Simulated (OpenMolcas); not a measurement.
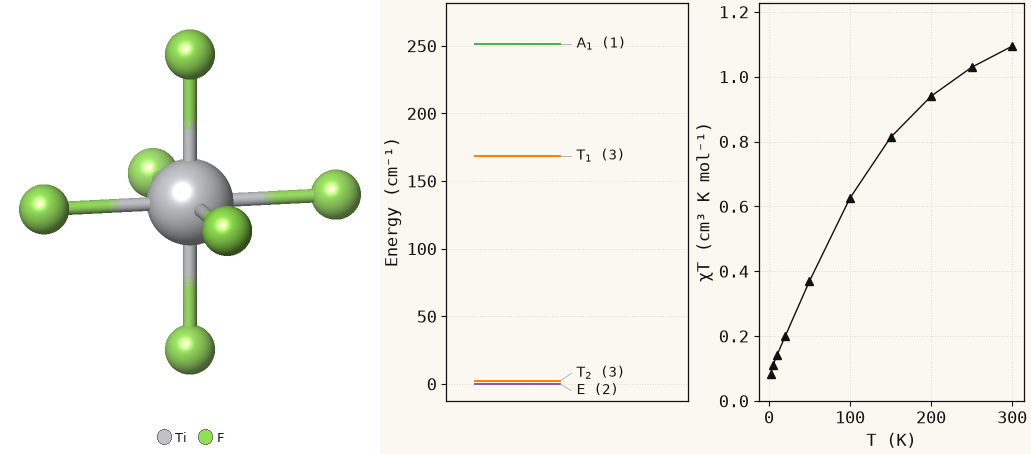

Ti²⁺ (3d²) as a dopant in LiF, a cluster with its 6 nearest F⁻ at 2.208 Å (octahedron) embedded in model potentials and point charges; the geometry was set, not optimised, and its levels and susceptibility. Labels give the representation in O, Td, D4 or D3 as the site allows (double group for half-integer spin) where it could be assigned and, in brackets, the degeneracy; spin-free states, where drawn, share the zero of the spin-orbit levels. Computed with OpenMolcas: state-averaged SS-CASPT2, IPEA shift 0.25, imaginary shift 0.1 hartree, closed shells 3s 3p correlated, active space 2 electrons in the shell 3d, basis ANO-RCC-VDZP on all atoms, DKH2 scalar Hamiltonian, spin-orbit coupling by RASSI with atomic mean-field integrals. Powder susceptibility by Van Vleck's formula.

What does the figure show?

Answer. The ground level is E, doubly degenerate, 100 % from states of spin multiplicity 3. Its principal g values are all close to zero. The next level lies at 2.2 cm⁻¹ (T₂). χT is 0.0827 cm³ K mol⁻¹ at 2 K and 1.09 at 300 K, an effective moment of 2.96 μB.

Known limits: the geometry is set by hand, with no relaxation and no charge compensation.

Run time: the OpenMolcas run behind this (19 atoms in its input) took 43 s on one thread of Arm Neoverse V1. Launch command: `OMP_NUM_THREADS=1 MOLCAS_MEM=2457 MOLCAS_PROJECT=a pymolcas a.inp > a.log`. The host was shared with other jobs.
